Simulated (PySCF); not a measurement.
C₄H₉FS₂Si

| atom | x (Å) | y (Å) | z (Å) |
| --- | --- | --- | --- |
| C | 2.1251 | 0.9599 | -0.0312 |
| C | 0.9570 | 0.2258 | -0.6735 |
| C | 0.2679 | -0.7279 | 0.2962 |
| C | -0.7891 | -1.5927 | -0.3668 |
| S | -2.1822 | -0.6028 | -1.0213 |
| Si | -2.3059 | 0.6718 | 0.6823 |
| F | -2.3455 | 2.2032 | 0.1941 |
| S | -0.4980 | 0.1900 | 1.6987 |
| H | 1.7844 | 1.5476 | 0.8178 |
| H | 2.8744 | 0.2536 | 0.3197 |
| H | 2.5891 | 1.6290 | -0.7508 |
| H | 0.2301 | 0.9515 | -1.0471 |
| H | 1.3133 | -0.3582 | -1.5264 |
| H | 1.0088 | -1.3804 | 0.7671 |
| H | -0.3702 | -2.1255 | -1.2201 |
| H | -1.1995 | -2.3159 | 0.3388 |
| H | -3.4667 | 0.4829 | 1.5124 |

Geometry: GFN2-xTB.

Level of theory: PySCF, PBE0/pcSseg-1, SCF density, gas phase, non-relativistic.

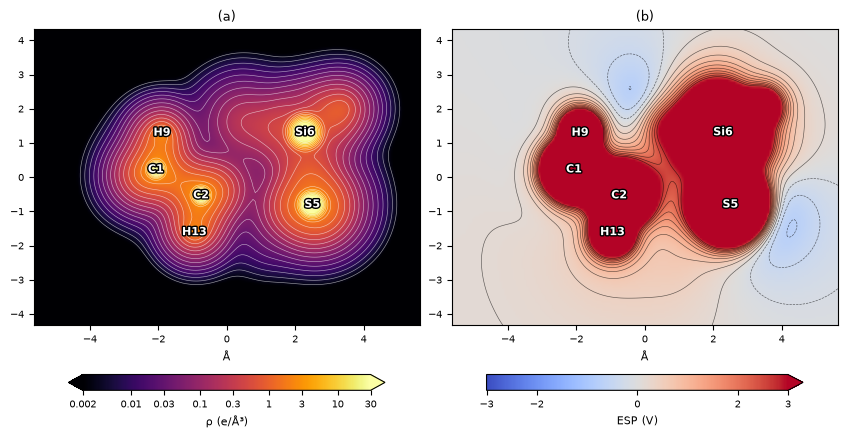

Figure 1. (a) total electron density; (b) electrostatic potential on the plane of atoms C1, C2 and H13.

Describe what can be read from this map.

- The plane passes through C, S, Si and H nuclei.
- C–C (1.52 Å): ρ at the midpoint is about 1.6 e/Å³.
- Si–S (2.13 Å): the density is about 0.87 e/Å³ at the midpoint.
- C–H (1.09 Å): ρ at the midpoint is about 2 e/Å³.
- In this plane, outside the dense part of the molecule, the potential is most negative (−0.7 V) near S5.

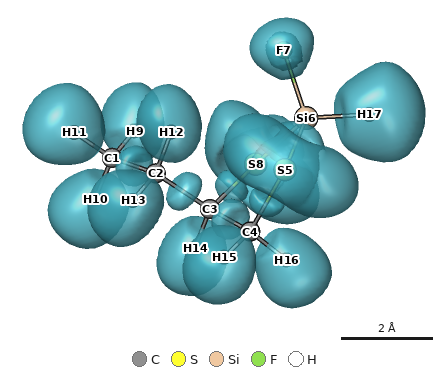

Figure 2. Isosurface of the electron localisation function at 0.8 (cyan), seen at a tilt. Core shells and regions of very low density are left out.

What do the ELF domains correspond to?

At this value the surface marks out three regions between bonded C–C atoms (shared pairs), two regions between bonded C–S atoms (shared pairs), nine regions around hydrogen nuclei, two regions on S in which the atom's valence shell and bonds are merged and one region wrapped around F (its lone pairs, merged into a ring or cap). Along the contacts the grid gives the following. C–C (1.52 Å): the ELF peaks at about 0.95 between the atoms; a covalent bond. Si–F (1.61 Å): the ELF peaks at about 0.85 in the valence shell of F, 0.6 Å from its nucleus, and is about 0.50 at the midpoint.

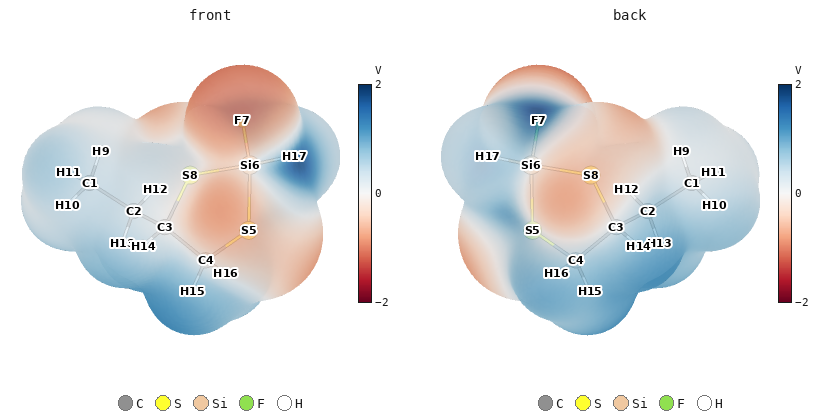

Figure 3. The molecular electrostatic potential painted on the density surface at 0.002 e/bohr³, seen from the front and from behind; red is negative and blue positive.

Where is the surface potential most negative and most positive?

The most negative region (about −1.0 V) lies over F7, the most positive (about +1.7 V) over Si6.

The PBE0/pcSseg-1 NMR shielding run behind this (17 atoms in its input) took 2.6 min (wall time) on one thread of Intel Xeon at 2.5 GHz, with a peak memory of 0.87 GiB. The host was shared with other jobs.
